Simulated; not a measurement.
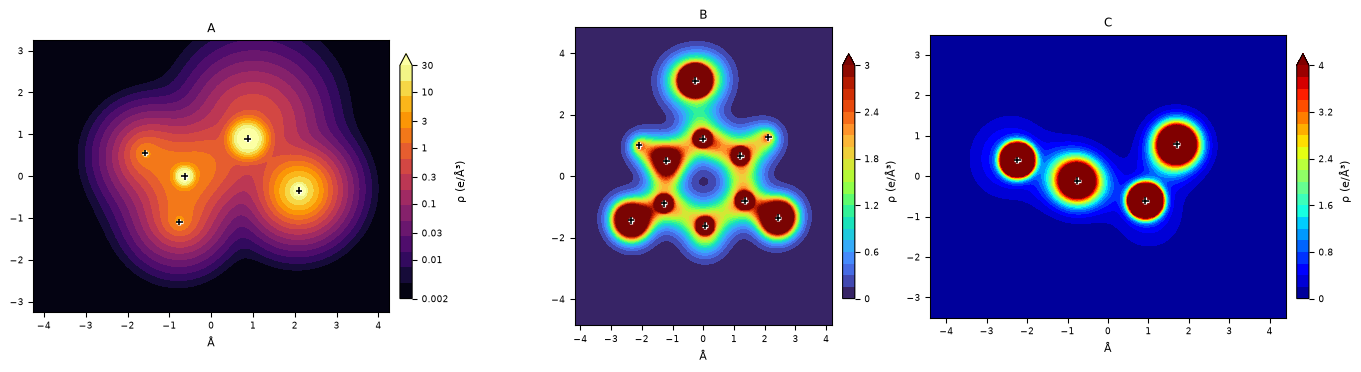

The electron density of 3 systems, each on a plane through atoms (crosses mark nuclei in the plane).

These are results of isolated molecule in a Gaussian basis; Kohn-Sham density functional theory, functional PBE0, not measurements.

System 1: C₅H₄BrNO₂ (SMILES O=C1C=C(Br)NC(=O)C1), the plane of atoms Br6, C3 and N7. Geometry: B3LYP/def2-SVP.

```xyz
13

C    -2.6468    1.9891    0.0099
C    -1.4124    2.5491    0.5693
C    -0.2331    1.9100    0.3861
C    -1.1486    0.0405   -0.9178
C    -2.5179    0.6773   -0.7712
Br    1.3924    2.5876    1.0865
N    -0.0937    0.7289   -0.3113
O    -3.7324    2.5197    0.1447
O    -0.9433   -0.9920   -1.5116
H    -1.4755    3.4812    1.1284
H     0.8248    0.3053   -0.4077
H    -3.1874   -0.0697   -0.3124
H    -2.9245    0.8336   -1.7846
```

System 2: FHOSi₂ (SMILES F[SiH][O+]=[Si]) (charge +1, doublet), the plane of atoms F1, Si3 and O2. Geometry: B3LYP/6-31G*.

```yaml
atoms:
  - { symbol: F, position_ang: [-0.9827, -1.1806, 1.2200] }
  - { symbol: O, position_ang: [0.7524, -1.4845, -0.7233] }
  - { symbol: Si, position_ang: [-0.2914, -0.3137, 0.0767] }
  - { symbol: Si, position_ang: [1.7476, -2.5485, -1.3127] }
  - { symbol: H, position_ang: [-1.2452, 0.0819, -0.9931] }
```

System 3: CH₂FSi (SMILES C=[Si-]F) (charge −1), the molecular plane. Geometry: B3LYP-D3(BJ)/def2-SVPD.

```yaml
atoms:
  - { symbol: C, position_ang: [0.2946, 0.2838, -0.7643] }
  - { symbol: F, position_ang: [-0.9531, 0.9779, -3.1271] }
  - { symbol: Si, position_ang: [0.4890, 0.2093, -2.5101] }
  - { symbol: H, position_ang: [-0.5505, 0.7191, -0.2104] }
  - { symbol: H, position_ang: [1.0801, -0.1392, -0.1207] }
```

Match each panel to its system.

Answer. Panel A is system 3, CH₂FSi: the plane holds C, F, Si and H. Si–F (1.75 Å): ρ at the midpoint is about 0.82 e/Å³. Panel B is system 1, C₅H₄BrNO₂: the plane holds C, Br, N, O and H. C–O (1.21 Å): ρ is about 3.3 e/Å³ halfway. Panel C is system 2, FHOSi₂: the plane holds F, O and Si. Si–O (1.57 Å): ρ is about 1.3 e/Å³ halfway.

Run times: 3 timed runs behind this (inputs of 5 to 13 atoms) took 2.2 to 17 s of wall time each, on 1 to 2 threads of various Intel Xeon processors. Launch command of the longest: `dft run input.yaml --threads 2 --pin off --max-ram 5220MiB --events-out events.jsonl --progress --plain --runs-dir runs`. The hosts were shared with other jobs. The program was a development build.
